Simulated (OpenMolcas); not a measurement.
**Excited-state calculation, with input and output: SnH3O2 (part 1 of 3)**

System: SnH3O2, multiplicity 2.
Method: MC-PDFT (tBLYP)/ANO-R1, sfX2C (OpenMolcas 26.06).

The geometry comes from this level: PBE0-D4/def2-TZVP.

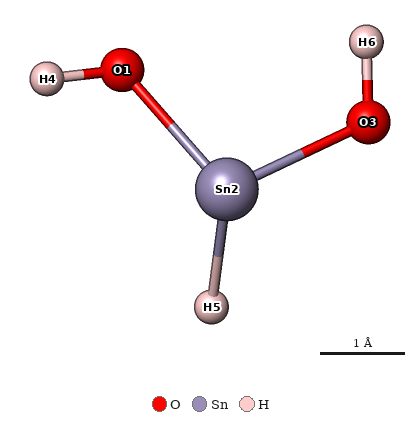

Fig. 1: The input geometry (ball-and-stick view, seen on its broad side; atoms are numbered from 1 in the order of the input). Sticks mark near contacts.

### Input
```
* H3O2Sn MC-PDFT

&GATEWAY
  Coord=mol.xyz
  Basis=ANO-R1
  Group=NoSym
  RICD

&SEWARD
  GridInput
  Grid=UltraFine
  End of Grid

&RASSCF
  FileOrb=$CurrDir/step2.RasOrb
  Spin=2
  Nactel=5 0 0
  Inactive=32
  Ras2=5
  CIRoot=5 5 1
  OrbListing=Nothing
  OrbAppear=Compact

&MCPDFT
  KSDFT=T:BLYP
```

### File mol.xyz
```
6

O     -1.248300    -0.684700    -0.233400
Sn     0.417000     0.302500    -0.639600
O      1.413900    -0.038300     1.016700
H     -1.852000    -0.783400    -0.973600
H      0.128600     2.026100    -0.624300
H      1.182700    -0.886000     1.408100
```

Machine: 1 thread of AMD EPYC (Zen 3), 128 GiB of memory available, shared host.

Launch command:
```bash
export MOLCAS_MEM=1860
pymolcas step3.input > step3.log
```

### The program's output
```
--- Start Module: gateway ---

                                              &GATEWAY

                       available to each process: 1.9 GB of memory, 1 thread

++    Symmetry information:
      ---------------------

                    Character Table for C1

                             E
                    a        1  x, y, xy, Rz, z, xz, Ry, yz, Rx, I
--

++    Basis set information:
      ----------------------

      Basis set label: O.ANO-R...3S2P1D.

      Electronic valence basis set:
      ------------------
      Associated Effective Charge   8.000000 au
      Associated Actual Charge      8.000000 au
      Nuclear Model: Finite nucleus - Gaussian distribution
        Gaussian exponent, Xi/bohr**(-2):  5.86314E+08

      Shell  nPrim  nBasis  Cartesian Spherical Contaminant
         s      13       3        X
         p       8       2        X
         d       4       1                 X

      Basis set label: SN.ANO-R...6S5P3D1F.

      Electronic valence basis set:
      ------------------
      Associated Effective Charge  50.000000 au
      Associated Actual Charge     50.000000 au
      Nuclear Model: Finite nucleus - Gaussian distribution
        Gaussian exponent, Xi/bohr**(-2):  1.90677E+08

      Shell  nPrim  nBasis  Cartesian Spherical Contaminant
         s      23       6        X
         p      18       5        X
         d      12       3                 X
         f       6       1                 X

      Basis set label: O.ANO-R...3S2P1D.

      Electronic valence basis set:
      ------------------
      Associated Effective Charge   8.000000 au
      Associated Actual Charge      8.000000 au
      Nuclear Model: Finite nucleus - Gaussian distribution
        Gaussian exponent, Xi/bohr**(-2):  5.86314E+08

      Shell  nPrim  nBasis  Cartesian Spherical Contaminant
         s      13       3        X
         p       8       2        X
         d       4       1                 X

      Basis set label: H.ANO-R...2S1P.

      Electronic valence basis set:
      ------------------
      Associated Effective Charge   1.000000 au
      Associated Actual Charge      1.000000 au
      Nuclear Model: Finite nucleus - Gaussian distribution
        Gaussian exponent, Xi/bohr**(-2):  2.12482E+09

      Shell  nPrim  nBasis  Cartesian Spherical Contaminant
         s       7       2        X
         p       4       1        X
--

++    Molecular structure info:
      -------------------------

                    ************************************************
                    **** Cartesian Coordinates / bohr, angstrom ****
                    ************************************************

     Center  Label                x              y              z                     x              y              z
        1      O1              -2.358945      -1.293895      -0.441062             -1.248300      -0.684700      -0.233400
        2      SN2              0.788016       0.571642      -1.208669              0.417000       0.302500      -0.639600
        3      O3               2.671884      -0.072377       1.921285              1.413900      -0.038300       1.016700
        4      H4              -3.499773      -1.480411      -1.839837             -1.852000      -0.783400      -0.973600
        5      H5               0.243019       3.828774      -1.179756              0.128600       2.026100      -0.624300
        6      H6               2.234979      -1.674297       2.660923              1.182700      -0.886000       1.408100

                    ***************************************
                    *    InterNuclear Distances / bohr    *
                    ***************************************

               1 O1            2 SN2           3 O3            4 H4            5 H5            6 H6
    1 O1       0.000000
    2 SN2      3.738023        0.000000
    3 O3       5.690521        3.709491        0.000000
    4 H4       1.814621        4.795251        7.363284        0.000000
    5 H5       5.792895        3.302539        5.543899        6.529291        0.000000
    6 H6       5.556182        4.702307        1.817719        7.292586        7.000180        0.000000

                    *******************************************
                    *    InterNuclear Distances / angstrom    *
                    *******************************************

               1 O1            2 SN2           3 O3            4 H4            5 H5            6 H6
    1 O1       0.000000
    2 SN2      1.978076        0.000000
    3 O3       3.011294        1.962978        0.000000
    4 H4       0.960256        2.537537        3.896482        0.000000
    5 H5       3.065468        1.747629        2.933705        3.455152        0.000000
    6 H6       2.940205        2.488354        0.961895        3.859071        3.704336        0.000000
--

            Nuclear Potential Energy            276.87986913 au

--- Stop Module: gateway /rc=_RC_ALL_IS_WELL_ ---
--- Module gateway spent 7 seconds ---

--- Start Module: seward ---

                                              &SEWARD

                       available to each process: 1.9 GB of memory, 1 thread

               SEWARD will generate:
                  Multipole Moment integrals up to order  2
                  Kinetic Energy integrals
                  Nuclear Attraction integrals (finite nuclei - Gaussian type)
                  One-Electron Hamiltonian integrals
                  Velocity integrals
                  Relativistic X2C integrals
                  Orbital angular momentum around (  0.6356   0.3058  -0.7850 )
                  Velocity quadrupole around (  0.6356   0.3058  -0.7850 )
                  Atomic mean-field integrals
                  RI decomposed two-electron repulsion integrals stored Cholesky style
                   - acCD auxiliary basis
                   - CD Threshold:   1.00E-04

                   Integrals are discarded if absolute value <: 1.00E-14
                   Integral cutoff threshold is set to       <: 1.00E-16

            Nuclear Potential Energy            276.87986913 au

      Basis set specifications :
      Symmetry species         a
      Basis functions           86

--- Stop Module: seward /rc=_RC_ALL_IS_WELL_ ---
--- Module seward spent 4 seconds ---

--- Start Module: rasscf ---

                                              &RASSCF

                       available to each process: 1.9 GB of memory, 1 thread

      Header of the ONEINT file:
      --------------------------

      OrdInt status: non-squared

      Cartesian coordinates in angstrom:
      -----------------------------------------------------
      No.  Label        X            Y            Z
      -----------------------------------------------------
       1   O1        -1.24830000  -0.68470000  -0.23340000
       2   SN2        0.41700000   0.30250000  -0.63960000
       3   O3         1.41390000  -0.03830000   1.01670000
       4   H4        -1.85200000  -0.78340000  -0.97360000
       5   H5         0.12860000   2.02610000  -0.62430000
       6   H6         1.18270000  -0.88600000   1.40810000
      -----------------------------------------------------
      Nuclear repulsion energy =  276.87986913

++    Wave function specifications:
      -----------------------------

      Number of closed shell electrons          64
      Number of electrons in active shells       5
      Max number of holes in RAS1 space          0
      Max nr of electrons in RAS3 space          0
      Number of inactive orbitals               32
      Number of active orbitals                  5
      Number of secondary orbitals              49
      Spin quantum number                      0.5
      State symmetry                             1
--

++    Orbital specifications:
      -----------------------

      Symmetry species                           1
                                                 a
      Frozen orbitals                            0
      Inactive orbitals                         32
      Active orbitals                            5
      RAS1 orbitals                              0
      RAS2 orbitals                              5
      RAS3 orbitals                              0
      Secondary orbitals                        49
      Deleted orbitals                           0
      Number of basis functions                 86
--

++    CI expansion specifications:
      ----------------------------

      Number of CSFs                            75
      Number of determinants                   100
      Number of root(s) required                 5
      Root chosen for geometry opt.              5
      CI roots used                              1     2     3     4     5
      weights                                0.200 0.200 0.200 0.200 0.200
      highest root included in the CI            5
      max. size of the explicit Hamiltonian     75
--

++    Optimization specifications:
      ----------------------------

      RASSCF algorithm: LK RI/DF
      Maximum number of macro iterations       200
      Maximum number of SX iterations          100
      Threshold for RASSCF energy            1.000E-08
      Threshold for max MO rotation          1.000E-01
      Threshold for max BLB element          1.000E-04
      Level shift parameter                  5.000E-01
      Make Quasi-Newton update
--

      The MO-coefficients are taken from the file:
      step2.RasOrb
      Title: RASSCF average (pseudo-natural) orbitals

      Total molecular charge    0.00

      ************************************************************************************************************************
      *                                            Wave function control section                                             *
      ************************************************************************************************************************

                                         RASSCF iterations: Energy and convergence statistics
                                         ----------------------------------------------------

          iter iter root      energy       change     param      element    value   shift minimum  type update hh:mm:ss
 Nr of preliminary CI iterations:   1
      Total energies have been shifted. Add                -6000.00 au
        1   1    3    0  -325.29325699    0.00E+00   7.71E-06   32  36 1 -3.47E-06   0.48   0.00    SX    NO    0:00:00
        2   1    3    0  -325.29325699   -3.67E-10   6.72E-06   32  36 1 -2.36E-06   0.48   0.00    SX    NO    0:00:00
        3   1    3    0  -325.29325699   -1.34E-10   5.84E-06   32  36 1 -1.64E-06   0.48   0.00    SX    NO    0:00:00
        4   1    3    0  -325.29325699   -5.55E-11   5.06E-06   32  36 1 -1.16E-06   0.48   0.00    SX    NO    0:00:00
      Convergence after  4 iterations
        5   1    3    0  -325.29325699   -3.73E-11   5.06E-06   32  36 1 -8.42E-07   0.48   0.00    SX    NO    0:00:00

      ************************************************************************************************************************
                                                      Wave function printout:
                       occupation of active orbitals, and spin coupling of open shells (u,d: Spin up or down)
      ************************************************************************************************************************

      Note: transformation to natural orbitals
      has been made, which may change the order of the CSFs.

      printout of CI-coefficients larger than  0.05 for root  1
      energy=   -6325.435264
      conf/sym  11111     Coeff  Weight
             1  22u00  -0.95484 0.91172
             3  u2200  -0.10444 0.01091
             4  220u0  -0.08139 0.00663
             5  2200u  -0.15173 0.02302
             7  2ud0u   0.06307 0.00398
             9  u2d0u  -0.06250 0.00391
            13  ud20u   0.07130 0.00508
            17  2uu0d  -0.10455 0.01093
            21  uu20d   0.08760 0.00767
            33  20u02  -0.06165 0.00380

      printout of CI-coefficients larger than  0.05 for root  2
      energy=   -6325.308755
      conf/sym  11111     Coeff  Weight
             1  22u00   0.14600 0.02132
             2  2u200   0.43564 0.18978
             3  u2200  -0.85131 0.72473
             4  220u0  -0.06309 0.00398
             5  2200u  -0.13772 0.01897
             7  2ud0u   0.06459 0.00417
            11  2020u   0.07018 0.00492
            17  2uu0d  -0.09281 0.00861
            21  uu20d  -0.08724 0.00761
            29  u2002   0.05722 0.00327

      printout of CI-coefficients larger than  0.05 for root  3
      energy=   -6325.276720
      conf/sym  11111     Coeff  Weight
             1  22u00   0.07357 0.00541
             2  2u200  -0.86195 0.74295
             3  u2200  -0.37183 0.13826
             4  220u0  -0.15579 0.02427
             5  2200u  -0.17643 0.03113
             7  2ud0u   0.14084 0.01984
            11  2020u  -0.07940 0.00630
            17  2uu0d  -0.10652 0.01135
            18  u2ud0  -0.05538 0.00307
            25  2u002   0.05621 0.00316

      printout of CI-coefficients larger than  0.05 for root  4
      energy=   -6325.240719
      conf/sym  11111     Coeff  Weight
             1  22u00   0.09902 0.00981
             2  2u200   0.12969 0.01682
             3  u2200   0.19534 0.03816
             4  220u0  -0.79080 0.62536
             5  2200u  -0.43105 0.18580
             7  2ud0u  -0.08710 0.00759
             8  u2du0  -0.09937 0.00987
             9  u2d0u   0.06195 0.00384
            12  ud2u0   0.07182 0.00516
            14  022u0   0.10920 0.01192
            15  0220u   0.12675 0.01606
            17  2uu0d   0.16371 0.02680
            19  u2u0d  -0.06957 0.00484
            21  uu20d  -0.05224 0.00273
            36  uduud  -0.05101 0.00260
            43  uuddu  -0.05273 0.00278
            44  uudud   0.06472 0.00419

      printout of CI-coefficients larger than  0.05 for root  5
      energy=   -6325.204827
      conf/sym  11111     Coeff  Weight
             3  u2200  -0.09454 0.00894
             4  220u0  -0.50358 0.25359
             5  2200u   0.74451 0.55430
             7  2ud0u   0.05793 0.00336
             9  u2d0u  -0.19816 0.03927
            13  ud20u  -0.06536 0.00427
            14  022u0   0.07793 0.00607
            15  0220u  -0.27001 0.07290
            17  2uu0d  -0.08929 0.00797
            18  u2ud0  -0.06937 0.00481
            19  u2u0d   0.12094 0.01463
            37  udu02   0.05994 0.00359
            39  02udu   0.05209 0.00271
            45  uud02  -0.05978 0.00357

      Natural orbitals and occupation numbers for root  1
      sym 1:   1.985006   1.966572   1.009415   0.005839   0.033169

      Natural orbitals and occupation numbers for root  2
      sym 1:   1.031008   1.985989   1.927144   0.009000   0.046858

      Natural orbitals and occupation numbers for root  3
      sym 1:   1.987659   1.052918   1.843942   0.020672   0.094810

      Natural orbitals and occupation numbers for root  4
      sym 1:   1.845807   1.924492   0.241144   0.913645   0.074912

      Natural orbitals and occupation numbers for root  5
      sym 1:   1.745417   1.967711   0.276096   0.040726   0.970049

      ************************************************************************************************************************
      *                                                    Final results                                                     *
      ************************************************************************************************************************

++    Final optimization conditions:
      ------------------------------
```

Run time: the OpenMolcas run behind this (6 atoms in its input) took 33 s of wall time on one thread of AMD EPYC 7R43 (Zen 3). The machine was shared with other jobs.
